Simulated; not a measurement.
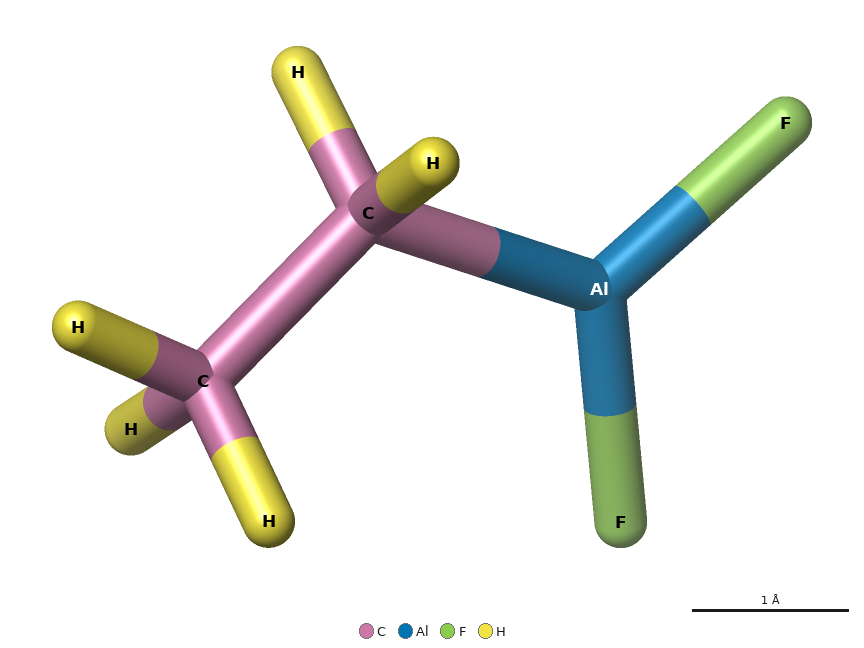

The structure as it stands in the input.

The calculation was set up as follows.

```yaml
crystal:
  periodic: [false, false, false]
  atoms:
    - {symbol: C, position_ang: [-0.440963, -0.925585, 0.852766]}
    - {symbol: C, position_ang: [0.324206, 0.337784, 0.458996]}
    - {symbol: Al, position_ang: [0.276641, 0.808493, -1.419709]}
    - {symbol: F, position_ang: [-0.504662, -0.115180, -2.534544]}
    - {symbol: F, position_ang: [1.021186, 2.160429, -1.988511]}
    - {symbol: H, position_ang: [-0.361490, -1.123230, 1.925251]}
    - {symbol: H, position_ang: [-0.064327, -1.807227, 0.329395]}
    - {symbol: H, position_ang: [-1.503836, -0.846824, 0.613462]}
    - {symbol: H, position_ang: [-0.043765, 1.205071, 1.020760]}
    - {symbol: H, position_ang: [1.380109, 0.255170, 0.745033]}
basis:
  gaussian: {orbitals: "6-31G*"}
hamiltonian: {xc: {name: revPBE}}
md: {timestep: 1 fs, n_steps: 30, ensemble: nvt_langevin, temperature: 700, initial_velocities: maxwell_boltzmann, friction: 0.01, seed: 890}
```

Command:

```sh
dft run in.yaml --threads 4 --pin off --events-out ev --progress --plain --max-ram 10444MiB
```

What the program printed (its end):

```
mean field -14185.22675173 eV, -521.2974680342 hartree, gradient 2.7e-5 eV, S^2 0.000000; 1 other end points of the search recorded, 0 dependent functions left out
the calculation of the forces begins
reference -14185.22680909 eV, -521.2974701420 hartree; 24, 24 occupied and 65, 65 virtual orbitals, 1014 factors
md step    30: t =    30.00 fs  T =   598.2 K  F+E_penalty+E_count = -14185.22675173 eV  E_kin = 0.773276 eV  (28 SCF iters)
Total energy: -14185.22680909 eV, -521.2974701420 hartree
Atom 0 at    -0.088459    -1.285085     0.799615 Å, force     1.205831    -1.453198    -1.474146 eV/Å
Atom 1 at     0.360540     0.157849     0.567823 Å, force    -2.481315     1.455655    -0.226172 eV/Å
Atom 2 at     0.123356     0.882102    -1.320330 Å, force     0.814019     0.199617    -0.739736 eV/Å
Atom 3 at    -0.639136     0.082705    -2.631647 Å, force     0.276931     0.441288     0.917603 eV/Å
Atom 4 at     1.030487     2.264580    -1.829714 Å, force    -0.802352    -0.948660     0.487448 eV/Å
Atom 5 at     0.215924    -1.638826     1.807410 Å, force    -0.043367    -0.060970    -0.217193 eV/Å
Atom 6 at     0.481121    -1.937981    -0.025522 Å, force    -0.956434     0.881125     1.731044 eV/Å
Atom 7 at    -1.130902    -1.525883     0.648490 Å, force    -0.837843     0.093479    -0.007085 eV/Å
Atom 8 at    -0.103250     0.980290     1.270384 Å, force     0.838081    -1.487056    -0.763966 eV/Å
Atom 9 at     1.394935     0.048018     0.738369 Å, force     1.986448     0.878722     0.292201 eV/Å
Dipole moment:    -0.083153    -0.172763     0.525503 e Å
```

Self-consistency was reached.

Cost: a run of the calculation behind this (10 atoms in its input) needed 22 s of wall time on 4 threads of Arm Neoverse V2. The host was shared, and the program was a development build.
